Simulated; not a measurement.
CH$_{8}$AlN: molecular dynamics (part 1 of 3)

System: CH$_{8}$AlN.
Method: RHF/def2-SVP.

It belongs to a series of runs on one base structure; here: dynamics from the highest image of the converged band.

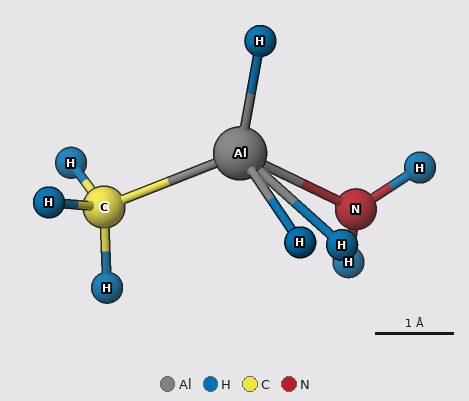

Fig. 1: The starting structure (ball-and-stick view, seen at a tilt). Sticks mark near contacts.

Summary:

| quantity | value |
| --- | --- |
| outcome | finished |
| mean temperature over the second half | 799 K |
| trajectory | 200 steps, 100 fs |
| ensemble | nve |
| temperature in the input | 300.0 K |
| time step | 0.5 fs |
| potential energy (last step) | −9217.0319 eV |
| mean-field energy (last step) | −9217.0319 eV |
| largest force (length of the vector) (last step) | 4.498 eV/Å |
| hardware | 1 thread of Arm Neoverse V1, 24 GiB of memory available, shared host |
| wall time | 4.2 min |
| peak memory | 0.14 GiB |

So short a trajectory is not equilibrated.

Input file:
```yaml
crystal:
  periodic: [false, false, false]
  atoms:
    - { symbol: Al, position_ang: [-0.017804, -0.333555, -0.013997] }
    - { symbol: H, position_ang: [-0.314822, -0.027181, 1.766188] }
    - { symbol: H, position_ang: [1.357353, 0.360974, -0.368765] }
    - { symbol: C, position_ang: [-1.694336, -0.05635, -1.003878] }
    - { symbol: H, position_ang: [-2.533558, -0.604497, -0.56445] }
    - { symbol: H, position_ang: [-1.976919, 1.000632, -1.033749] }
    - { symbol: H, position_ang: [-1.598807, -0.388053, -2.043567] }
    - { symbol: "N", position_ang: [0.201855, -2.050879, 0.815272] }
    - { symbol: H, position_ang: [-0.485832, -2.781509, 0.74401] }
    - { symbol: H, position_ang: [1.110292, -2.464462, 0.940953] }
    - { symbol: H, position_ang: [-0.115119, -1.001219, 1.668985] }
basis:
  gaussian: { orbitals: def2-SVP }
hamiltonian:
  xc: hf
md:
  timestep: 0.5
  n_steps: 200
  ensemble: nve
  temperature: 300.0
  initial_velocities: maxwell_boltzmann
  seed: 5365
```

Command:
```bash
dft run input.yaml --threads 1 --pin off --max-ram 2048MiB --backend cpu --events-out ev --progress --plain --runs-dir out
```

Output:
```
Engine: dft, aarch64-unknown-linux-gnu
Functional definition: HF
  exchange = exact_x
  correlation = 0
932 factors; integrals over basis functions are off by at most 3.9e-4 eV
mean field evaluation 1: about -9213.3903 eV, gradient 3.5e1 eV
mean field evaluation 2: about -9213.4347 eV, gradient 3.5e1 eV
mean field evaluation 4: about -9216.4941 eV, gradient 3.0e0 eV
mean field evaluation 8: about -9216.5294 eV, gradient 7.5e-5 eV
mean field -9216.52941595 eV, -338.7012088483 hartree, gradient 1.2e-5 eV, S^2 0.000000; 0 other end points of the search recorded, 0 dependent functions left out
the calculation of the forces begins
reference -9216.52941595 eV, -338.7012088483 hartree; 17, 17 occupied and 69, 69 virtual orbitals, 932 factors
md step     0: t =     0.00 fs  T =   300.0 K  F+E_penalty+E_count = -9216.52941595 eV  E_kin = 0.349002 eV  conserved = -9216.18041396 eV  (32 SCF iters)
these checks for a lower state are left out or cut short: starts, cluster_reference, orbital_swaps, neighbouring_geometries, increment
932 factors; integrals over basis functions are off by at most 4.0e-4 eV
mean field evaluation 16: about -9216.5144 eV, gradient 8.6e-4 eV
mean field -9216.51435994 eV, -338.7006555499 hartree, gradient 1.6e-5 eV, S^2 0.000000; 0 other end points of the search recorded, 0 dependent functions left out
the calculation of the forces begins
reference -9216.51435994 eV, -338.7006555499 hartree; 17, 17 occupied and 69, 69 virtual orbitals, 932 factors
md step     1: t =     0.50 fs  T =   287.5 K  F+E_penalty+E_count = -9216.51435994 eV  E_kin = 0.334509 eV  conserved = -9216.17985130 eV  (31 SCF iters)
[... from here on the SCF iterations and repeated set-up lines of each step are left out, up to the last step ...]
md step     2: t =     1.00 fs  T =   256.4 K  F+E_penalty+E_count = -9216.47719572 eV  E_kin = 0.298319 eV  conserved = -9216.17887667 eV  (31 SCF iters)
md step     3: t =     1.50 fs  T =   219.0 K  F+E_penalty+E_count = -9216.43265370 eV  E_kin = 0.254760 eV  conserved = -9216.17789394 eV  (26 SCF iters)
md step     4: t =     2.00 fs  T =   188.1 K  F+E_penalty+E_count = -9216.39600916 eV  E_kin = 0.218820 eV  conserved = -9216.17718961 eV  (25 SCF iters)
md step     5: t =     2.50 fs  T =   173.2 K  F+E_penalty+E_count = -9216.37836656 eV  E_kin = 0.201445 eV  conserved = -9216.17692138 eV  (25 SCF iters)
md step     6: t =     3.00 fs  T =   177.8 K  F+E_penalty+E_count = -9216.38399239 eV  E_kin = 0.206859 eV  conserved = -9216.17713351 eV  (25 SCF iters)
md step     7: t =     3.50 fs  T =   199.3 K  F+E_penalty+E_count = -9216.40956184 eV  E_kin = 0.231800 eV  conserved = -9216.17776167 eV  (26 SCF iters)
md step     8: t =     4.00 fs  T =   229.2 K  F+E_penalty+E_count = -9216.44528158 eV  E_kin = 0.266666 eV  conserved = -9216.17861584 eV  (31 SCF iters)
md step     9: t =     4.50 fs  T =   256.8 K  F+E_penalty+E_count = -9216.47809994 eV  E_kin = 0.298739 eV  conserved = -9216.17936071 eV  (31 SCF iters)
md step    10: t =     5.00 fs  T =   273.0 K  F+E_penalty+E_count = -9216.49713836 eV  E_kin = 0.317580 eV  conserved = -9216.17955838 eV  (32 SCF iters)
md step    11: t =     5.50 fs  T =   276.4 K  F+E_penalty+E_count = -9216.50043117 eV  E_kin = 0.321563 eV  conserved = -9216.17886838 eV  (30 SCF iters)
md step    12: t =     6.00 fs  T =   277.1 K  F+E_penalty+E_count = -9216.49972116 eV  E_kin = 0.322315 eV  conserved = -9216.17740608 eV  (30 SCF iters)
md step    13: t =     6.50 fs  T =   294.2 K  F+E_penalty+E_count = -9216.51815063 eV  E_kin = 0.342212 eV  conserved = -9216.17593850 eV  (29 SCF iters)
md step    14: t =     7.00 fs  T =   346.5 K  F+E_penalty+E_count = -9216.57860289 eV  E_kin = 0.403127 eV  conserved = -9216.17547551 eV  (29 SCF iters)
md step    15: t =     7.50 fs  T =   440.5 K  F+E_penalty+E_count = -9216.68901265 eV  E_kin = 0.512501 eV  conserved = -9216.17651163 eV  (29 SCF iters)
md step    16: t =     8.00 fs  T =   564.3 K  F+E_penalty+E_count = -9216.83532956 eV  E_kin = 0.656473 eV  conserved = -9216.17885610 eV  (29 SCF iters)
md step    17: t =     8.50 fs  T =   689.9 K  F+E_penalty+E_count = -9216.98473814 eV  E_kin = 0.802643 eV  conserved = -9216.18209466 eV  (29 SCF iters)
md step    18: t =     9.00 fs  T =   780.3 K  F+E_penalty+E_count = -9217.09331878 eV  E_kin = 0.907799 eV  conserved = -9216.18552005 eV  (29 SCF iters)
md step    19: t =     9.50 fs  T =   801.2 K  F+E_penalty+E_count = -9217.11914451 eV  E_kin = 0.932021 eV  conserved = -9216.18712361 eV  (29 SCF iters)
md step    20: t =    10.00 fs  T =   747.1 K  F+E_penalty+E_count = -9217.05282230 eV  E_kin = 0.869110 eV  conserved = -9216.18371182 eV  (29 SCF iters)
md step    21: t =    10.50 fs  T =   672.7 K  F+E_penalty+E_count = -9216.95816295 eV  E_kin = 0.782606 eV  conserved = -9216.17555734 eV  (29 SCF iters)
md step    22: t =    11.00 fs  T =   676.0 K  F+E_penalty+E_count = -9216.95733251 eV  E_kin = 0.786363 eV  conserved = -9216.17096923 eV  (32 SCF iters)
md step    23: t =    11.50 fs  T =   806.0 K  F+E_penalty+E_count = -9217.11407528 eV  E_kin = 0.937662 eV  conserved = -9216.17641329 eV  (29 SCF iters)
md step    24: t =    12.00 fs  T =  1002.0 K  F+E_penalty+E_count = -9217.35097364 eV  E_kin = 1.165682 eV  conserved = -9216.18529129 eV  (29 SCF iters)
md step    25: t =    12.50 fs  T =  1157.5 K  F+E_penalty+E_count = -9217.53576011 eV  E_kin = 1.346583 eV  conserved = -9216.18917712 eV  (29 SCF iters)
md step    26: t =    13.00 fs  T =  1214.1 K  F+E_penalty+E_count = -9217.60013346 eV  E_kin = 1.412355 eV  conserved = -9216.18777848 eV  (29 SCF iters)
md step    27: t =    13.50 fs  T =  1177.7 K  F+E_penalty+E_count = -9217.55441250 eV  E_kin = 1.370074 eV  conserved = -9216.18433836 eV  (29 SCF iters)
md step    28: t =    14.00 fs  T =  1086.9 K  F+E_penalty+E_count = -9217.44531236 eV  E_kin = 1.264419 eV  conserved = -9216.18089291 eV  (29 SCF iters)
md step    29: t =    14.50 fs  T =   985.3 K  F+E_penalty+E_count = -9217.32430956 eV  E_kin = 1.146264 eV  conserved = -9216.17804588 eV  (29 SCF iters)
md step    30: t =    15.00 fs  T =   910.8 K  F+E_penalty+E_count = -9217.23567433 eV  E_kin = 1.059626 eV  conserved = -9216.17604835 eV  (29 SCF iters)
md step    31: t =    15.50 fs  T =   890.2 K  F+E_penalty+E_count = -9217.21081374 eV  E_kin = 1.035580 eV  conserved = -9216.17523325 eV  (29 SCF iters)
md step    32: t =    16.00 fs  T =   934.4 K  F+E_penalty+E_count = -9217.26270224 eV  E_kin = 1.086983 eV  conserved = -9216.17571954 eV  (29 SCF iters)
md step    33: t =    16.50 fs  T =  1037.4 K  F+E_penalty+E_count = -9217.38405087 eV  E_kin = 1.206879 eV  conserved = -9216.17717141 eV  (29 SCF iters)
md step    34: t =    17.00 fs  T =  1180.3 K  F+E_penalty+E_count = -9217.55220291 eV  E_kin = 1.373067 eV  conserved = -9216.17913631 eV  (29 SCF iters)
md step    35: t =    17.50 fs  T =  1336.2 K  F+E_penalty+E_count = -9217.73603243 eV  E_kin = 1.554497 eV  conserved = -9216.18153590 eV  (28 SCF iters)
md step    36: t =    18.00 fs  T =  1472.9 K  F+E_penalty+E_count = -9217.89813099 eV  E_kin = 1.713524 eV  conserved = -9216.18460658 eV  (28 SCF iters)
md step    37: t =    18.50 fs  T =  1551.9 K  F+E_penalty+E_count = -9217.99346878 eV  E_kin = 1.805420 eV  conserved = -9216.18804900 eV  (28 SCF iters)
md step    38: t =    19.00 fs  T =  1536.5 K  F+E_penalty+E_count = -9217.97714293 eV  E_kin = 1.787439 eV  conserved = -9216.18970416 eV  (28 SCF iters)
md step    39: t =    19.50 fs  T =  1420.8 K  F+E_penalty+E_count = -9217.83853464 eV  E_kin = 1.652861 eV  conserved = -9216.18567396 eV  (28 SCF iters)
md step    40: t =    20.00 fs  T =  1269.8 K  F+E_penalty+E_count = -9217.65298280 eV  E_kin = 1.477208 eV  conserved = -9216.17577521 eV  (29 SCF iters)
md step    41: t =    20.50 fs  T =  1204.4 K  F+E_penalty+E_count = -9217.57087195 eV  E_kin = 1.401123 eV  conserved = -9216.16974863 eV  (29 SCF iters)
md step    42: t =    21.00 fs  T =  1291.1 K  F+E_penalty+E_count = -9217.67778940 eV  E_kin = 1.501962 eV  conserved = -9216.17582694 eV  (29 SCF iters)
md step    43: t =    21.50 fs  T =  1461.8 K  F+E_penalty+E_count = -9217.88677113 eV  E_kin = 1.700523 eV  conserved = -9216.18624805 eV  (29 SCF iters)
md step    44: t =    22.00 fs  T =  1589.3 K  F+E_penalty+E_count = -9218.03971522 eV  E_kin = 1.848870 eV  conserved = -9216.19084555 eV  (28 SCF iters)
md step    45: t =    22.50 fs  T =  1602.1 K  F+E_penalty+E_count = -9218.05304489 eV  E_kin = 1.863836 eV  conserved = -9216.18920908 eV  (32 SCF iters)
md step    46: t =    23.00 fs  T =  1506.5 K  F+E_penalty+E_count = -9217.93754509 eV  E_kin = 1.752516 eV  conserved = -9216.18502877 eV  (28 SCF iters)
md step    47: t =    23.50 fs  T =  1348.8 K  F+E_penalty+E_count = -9217.74978574 eV  E_kin = 1.569064 eV  conserved = -9216.18072212 eV  (29 SCF iters)
md step    48: t =    24.00 fs  T =  1183.0 K  F+E_penalty+E_count = -9217.55356748 eV  E_kin = 1.376265 eV  conserved = -9216.17730240 eV  (29 SCF iters)
md step    49: t =    24.50 fs  T =  1053.7 K  F+E_penalty+E_count = -9217.40120972 eV  E_kin = 1.225869 eV  conserved = -9216.17534034 eV  (30 SCF iters)
md step    50: t =    25.00 fs  T =   987.0 K  F+E_penalty+E_count = -9217.32329181 eV  E_kin = 1.148215 eV  conserved = -9216.17507691 eV  (30 SCF iters)
md step    51: t =    25.50 fs  T =   987.1 K  F+E_penalty+E_count = -9217.32455905 eV  E_kin = 1.148366 eV  conserved = -9216.17619272 eV  (30 SCF iters)
md step    52: t =    26.00 fs  T =  1040.3 K  F+E_penalty+E_count = -9217.38830598 eV  E_kin = 1.210231 eV  conserved = -9216.17807535 eV  (30 SCF iters)
md step    53: t =    26.50 fs  T =  1121.7 K  F+E_penalty+E_count = -9217.48532142 eV  E_kin = 1.304917 eV  conserved = -9216.18040470 eV  (29 SCF iters)
md step    54: t =    27.00 fs  T =  1200.1 K  F+E_penalty+E_count = -9217.57938877 eV  E_kin = 1.396091 eV  conserved = -9216.18329744 eV  (28 SCF iters)
md step    55: t =    27.50 fs  T =  1238.6 K  F+E_penalty+E_count = -9217.62757221 eV  E_kin = 1.440939 eV  conserved = -9216.18663334 eV  (29 SCF iters)
md step    56: t =    28.00 fs  T =  1200.5 K  F+E_penalty+E_count = -9217.58533981 eV  E_kin = 1.396609 eV  conserved = -9216.18873045 eV  (29 SCF iters)
md step    57: t =    28.50 fs  T =  1073.3 K  F+E_penalty+E_count = -9217.43448383 eV  E_kin = 1.248626 eV  conserved = -9216.18585776 eV  (29 SCF iters)
md step    58: t =    29.00 fs  T =   909.2 K  F+E_penalty+E_count = -9217.23427762 eV  E_kin = 1.057691 eV  conserved = -9216.17658685 eV  (29 SCF iters)
md step    59: t =    29.50 fs  T =   824.3 K  F+E_penalty+E_count = -9217.12825193 eV  E_kin = 0.958921 eV  conserved = -9216.16933059 eV  (29 SCF iters)
md step    60: t =    30.00 fs  T =   897.9 K  F+E_penalty+E_count = -9217.21895256 eV  E_kin = 1.044590 eV  conserved = -9216.17436258 eV  (29 SCF iters)
md step    61: t =    30.50 fs  T =  1072.3 K  F+E_penalty+E_count = -9217.43326720 eV  E_kin = 1.247393 eV  conserved = -9216.18587450 eV  (29 SCF iters)
md step    62: t =    31.00 fs  T =  1209.5 K  F+E_penalty+E_count = -9217.59900968 eV  E_kin = 1.407077 eV  conserved = -9216.19193219 eV  (29 SCF iters)
md step    63: t =    31.50 fs  T =  1222.0 K  F+E_penalty+E_count = -9217.61202584 eV  E_kin = 1.421546 eV  conserved = -9216.19047949 eV  (29 SCF iters)
md step    64: t =    32.00 fs  T =  1112.6 K  F+E_penalty+E_count = -9217.47968778 eV  E_kin = 1.294282 eV  conserved = -9216.18540614 eV  (29 SCF iters)
md step    65: t =    32.50 fs  T =   937.9 K  F+E_penalty+E_count = -9217.27119891 eV  E_kin = 1.091150 eV  conserved = -9216.18004874 eV  (30 SCF iters)
md step    66: t =    33.00 fs  T =   764.7 K  F+E_penalty+E_count = -9217.06579909 eV  E_kin = 0.889566 eV  conserved = -9216.17623306 eV  (29 SCF iters)
md step    67: t =    33.50 fs  T =   642.2 K  F+E_penalty+E_count = -9216.92186332 eV  E_kin = 0.747142 eV  conserved = -9216.17472170 eV  (34 SCF iters)
md step    68: t =    34.00 fs  T =   591.7 K  F+E_penalty+E_count = -9216.86359261 eV  E_kin = 0.688398 eV  conserved = -9216.17519447 eV  (31 SCF iters)
md step    69: t =    34.50 fs  T =   608.6 K  F+E_penalty+E_count = -9216.88467500 eV  E_kin = 0.708049 eV  conserved = -9216.17662581 eV  (30 SCF iters)
md step    70: t =    35.00 fs  T =   674.4 K  F+E_penalty+E_count = -9216.96282935 eV  E_kin = 0.784604 eV  conserved = -9216.17822535 eV  (29 SCF iters)
md step    71: t =    35.50 fs  T =   766.6 K  F+E_penalty+E_count = -9217.07183776 eV  E_kin = 0.891856 eV  conserved = -9216.17998166 eV  (29 SCF iters)
md step    72: t =    36.00 fs  T =   860.1 K  F+E_penalty+E_count = -9217.18298996 eV  E_kin = 1.000619 eV  conserved = -9216.18237075 eV  (30 SCF iters)
md step    73: t =    36.50 fs  T =   923.6 K  F+E_penalty+E_count = -9217.25994528 eV  E_kin = 1.074451 eV  conserved = -9216.18549427 eV  (29 SCF iters)
md step    74: t =    37.00 fs  T =   921.6 K  F+E_penalty+E_count = -9217.25999270 eV  E_kin = 1.072090 eV  conserved = -9216.18790259 eV  (29 SCF iters)
md step    75: t =    37.50 fs  T =   835.7 K  F+E_penalty+E_count = -9217.15827582 eV  E_kin = 0.972160 eV  conserved = -9216.18611561 eV  (29 SCF iters)
md step    76: t =    38.00 fs  T =   703.6 K  F+E_penalty+E_count = -9216.99664018 eV  E_kin = 0.818509 eV  conserved = -9216.17813146 eV  (30 SCF iters)
md step    77: t =    38.50 fs  T =   627.9 K  F+E_penalty+E_count = -9216.90100520 eV  E_kin = 0.730489 eV  conserved = -9216.17051571 eV  (29 SCF iters)
md step    78: t =    39.00 fs  T =   693.9 K  F+E_penalty+E_count = -9216.98074701 eV  E_kin = 0.807265 eV  conserved = -9216.17348221 eV  (29 SCF iters)
md step    79: t =    39.50 fs  T =   867.2 K  F+E_penalty+E_count = -9217.19270265 eV  E_kin = 1.008816 eV  conserved = -9216.18388627 eV  (29 SCF iters)
md step    80: t =    40.00 fs  T =  1024.9 K  F+E_penalty+E_count = -9217.38277547 eV  E_kin = 1.192308 eV  conserved = -9216.19046749 eV  (29 SCF iters)
md step    81: t =    40.50 fs  T =  1076.1 K  F+E_penalty+E_count = -9217.44172999 eV  E_kin = 1.251878 eV  conserved = -9216.18985228 eV  (29 SCF iters)
md step    82: t =    41.00 fs  T =  1014.2 K  F+E_penalty+E_count = -9217.36519891 eV  E_kin = 1.179878 eV  conserved = -9216.18532065 eV  (29 SCF iters)
md step    83: t =    41.50 fs  T =   888.1 K  F+E_penalty+E_count = -9217.21360921 eV  E_kin = 1.033145 eV  conserved = -9216.18046375 eV  (29 SCF iters)
md step    84: t =    42.00 fs  T =   756.9 K  F+E_penalty+E_count = -9217.05785612 eV  E_kin = 0.880519 eV  conserved = -9216.17733754 eV  (30 SCF iters)
md step    85: t =    42.50 fs  T =   661.2 K  F+E_penalty+E_count = -9216.94560408 eV  E_kin = 0.769161 eV  conserved = -9216.17644281 eV  (30 SCF iters)
md step    86: t =    43.00 fs  T =   614.4 K  F+E_penalty+E_count = -9216.89176904 eV  E_kin = 0.714763 eV  conserved = -9216.17700618 eV  (30 SCF iters)
md step    87: t =    43.50 fs  T =   610.9 K  F+E_penalty+E_count = -9216.88857521 eV  E_kin = 0.710660 eV  conserved = -9216.17791498 eV  (31 SCF iters)
```
